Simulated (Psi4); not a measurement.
# HO2 (SMILES [O]O) at UB3LYP/6-31G(d) (Cartesian functions)

Aim: the vertical ionisation energy of HO2 at UB3LYP/6-31G* (Cartesian functions), from 2 runs. 

The results are computed with Psi4 1.11.

## Step 1: The structure to begin with

HO2 has 3 atoms, charge 0, and is taken as a doublet. SMILES: `[O]O`. Geometry: relaxed at PBE0-D4/def2-TZVP.

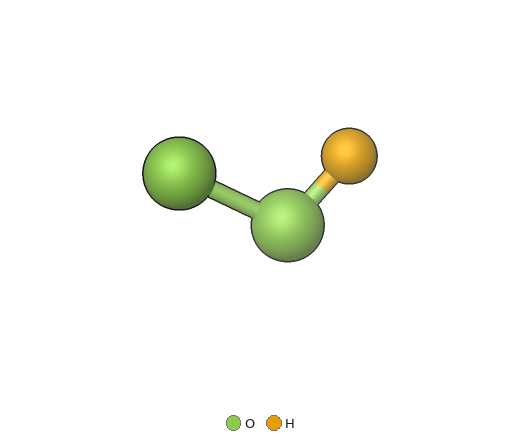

The structure, seen from a chosen angle (oxygen green, hydrogen amber).

## Step 2: A single-point energy at UB3LYP/6-31G(d) (Cartesian functions)

calc.in

```
memory 1600 MB

molecule m {
  0 2
  O     -0.67113623     1.78002752    -0.16752422
  O     -0.46211363    -0.67916757    -0.32586437
  H      1.13324986    -1.10085995     0.49338859
  units bohr
  symmetry c1
  no_reorient
  no_com
}

set reference uks
set puream false
set e_convergence 1e-09
set d_convergence 1e-08
set scf_type pk
set dft_radial_points 99
set dft_spherical_points 590
set maxiter 100

energy_value, wavefunction = energy("b3lyp/6-31G*", return_wfn=True)
oeprop(wavefunction, "LOWDIN_CHARGES", "DIPOLE", "WIBERG_LOWDIN_INDICES")
```

The run is started by

```console
psi4 -i calc.in -o calc.out -n 1
```

calc.out:

```text
[...]
  Running in c1 symmetry.
[...]
  Nuclear repulsion =   32.530556958490422
[...]
  Multiplicity = 2
[...]
  Nalpha       = 9
  Nbeta        = 8
[...]
    Number of basis functions: 32
[...]
   @UKS iter   1:  -150.84905538140598   -3.23277e-01   1.04334e-02 ADIIS/DIIS
[...]
   @UKS iter  12:  -150.89864655394965   -5.40012e-13   5.07283e-09 DIIS
[...]
   @S^2 Observed:                7.526393166E-01
[...]
    Orbital Energies [Eh]
    ---------------------
    Alpha Occupied:
       1A    -19.274616     2A    -19.228665     3A     -1.207905
       4A     -0.868378     5A     -0.565193     6A     -0.494960
       7A     -0.479337     8A     -0.293282     9A     -0.288458
    Alpha Virtual:
      10A      0.043617    11A      0.136856    12A      0.730482
      13A      0.734033    14A      0.801867    15A      0.803688
      16A      0.903109    17A      0.916958    18A      0.948444
      19A      1.065028    20A      1.300605    21A      1.475857
      22A      1.504337    23A      1.566940    24A      1.761627
      25A      1.881894    26A      2.199641    27A      2.439126
[...]
  @UKS Final Energy:  -150.89864655394965
   => Energetics <=
    Nuclear Repulsion Energy =             32.5305569584904219
    One-Electron Energy =                -271.8480881811703966
    Two-Electron Energy =                 102.5211836478929257
    DFT Exchange-Correlation Energy =     -14.1022989791625886
    Empirical Dispersion Energy =           0.0000000000000000
    VV10 Nonlocal Energy =                  0.0000000000000000
    Total Energy =                       -150.8986465539496180
[...]
 Multipole Moments:
 ------------------------------------------------------------------------------------
     Multipole            Electronic (a.u.)      Nuclear  (a.u.)        Total (a.u.)
 ------------------------------------------------------------------------------------
 L = 1.  Multiply by 2.5417464519 to convert [e a0] to [Debye]
 Dipole X            :          8.5940666           -7.9327490            0.6613176
 Dipole Y            :         -8.2339364            7.7060196           -0.5279167
 Dipole Z            :          3.7542954           -3.4537201            0.3005753
 Magnitude           :                                                    0.8979880
[...]
```

Run time: 6 s. Hardware: 1 thread of AMD EPYC 9R14 (Zen 4), shared host; peak memory 0.36 GiB.

## Step 3: The singlet cation: energy and gradient at B3LYP/6-31G(d) (Cartesian functions)

calc.py

```python
import psi4

psi4.set_memory('1600 MB')
psi4.set_num_threads(1)
psi4.set_output_file('ho2.out', False)

geom = psi4.geometry("""
1 1
O     -0.67113623     1.78002752    -0.16752422
O     -0.46211363    -0.67916757    -0.32586437
H      1.13324986    -1.10085995     0.49338859
units bohr
symmetry c1
""")

psi4.set_options({
    'basis': '6-31G*',
    'puream': False,
    'e_convergence': 1e-09,
    'd_convergence': 1e-08,
    'scf_type': 'pk',
    'dft_radial_points': 99,
    'dft_spherical_points': 590,
})

E = psi4.gradient('b3lyp', molecule=geom)
print('gradient / Eh bohr^-1')
print(E.np.round(6))
```

The run is started by

```console
python calc.py
```

ho2.out:

```text
[...]
  Running in c1 symmetry.
[...]
  Nuclear repulsion =   32.530556958490422
[...]
  Multiplicity = 1
[...]
  Nalpha       = 8
  Nbeta        = 8
[...]
    Number of basis functions: 32
[...]
   @RKS iter   1:  -150.43065650331076    9.51223e-02   6.58975e-03 DIIS/ADIIS
[...]
   @RKS iter  10:  -150.44955284530073   -1.13687e-12   2.09849e-09 DIIS
[...]
    Orbital Energies [Eh]
    ---------------------
    Doubly Occupied:
       1A    -19.758518     2A    -19.739048     3A     -1.646249
       4A     -1.285179     5A     -0.985486     6A     -0.903023
       7A     -0.885549     8A     -0.716338
[...]
  @RKS Final Energy:  -150.44955284530073
   => Energetics <=
    Nuclear Repulsion Energy =             32.5305569584904219
    One-Electron Energy =                -264.2774776949008810
    Two-Electron Energy =                  94.9958512264764181
    DFT Exchange-Correlation Energy =     -13.6984833353666744
    Empirical Dispersion Energy =           0.0000000000000000
    VV10 Nonlocal Energy =                  0.0000000000000000
    Total Energy =                       -150.4495528453007296
[...]
 Multipole Moments:
 ------------------------------------------------------------------------------------
     Multipole            Electronic (a.u.)      Nuclear  (a.u.)        Total (a.u.)
 ------------------------------------------------------------------------------------
 L = 1.  Multiply by 2.5417464519 to convert [e a0] to [Debye]
 Dipole X            :         -0.0237405            0.8880226            0.8642821
 Dipole Y            :          0.2519288           -0.7976444           -0.5457156
 Dipole Z            :          0.0000000           -0.0000000            0.0000000
 Magnitude           :                                                    1.0221493
[...]
  -Total Gradient:
     Atom            X                  Y                   Z
    ------   -----------------  -----------------  -----------------
       1       -0.002496293158     0.100193921556     0.000000000000
       2        0.039627762213    -0.111574605189    -0.000000000000
       3       -0.037132150123     0.011380587623    -0.000000000000
[...]
```

On the terminal:

```text
gradient / Eh bohr^-1
[[-0.002496  0.100194  0.      ]
 [ 0.039628 -0.111575 -0.      ]
 [-0.037132  0.011381 -0.      ]]
```

Run time: 4.5 s. Hardware: 1 thread of AMD EPYC 9R14 (Zen 4), shared host; peak memory 0.36 GiB.

## Step 4: Outcome

Level: UB3LYP/6-31G* (Cartesian functions).

```
                                          quantity          value
                         doublet HO2: total energy  -150.89865 Eh
                        doublet HO2: dipole moment         2.28 D
   doublet HO2: HOMO energy (highest over α and β)       -7.33 eV
    doublet HO2: LUMO energy (lowest over α and β)       -2.95 eV
                                 doublet HO2: ⟨S²⟩          0.753
                      singlet cation: total energy  -150.44955 Eh
                       singlet cation: HOMO energy      -19.49 eV
                       singlet cation: LUMO energy      -16.42 eV
                     singlet cation: HOMO–LUMO gap        3.07 eV
          singlet cation: largest force on an atom     6.089 eV/Å
vertical ionisation energy (to the singlet cation)      12.220 eV
```

What this shows: The vertical ionisation energy comes to 12.22 eV (282 kcal/mol). Only the singlet of the ionised species was computed; a triplet could lie lower.
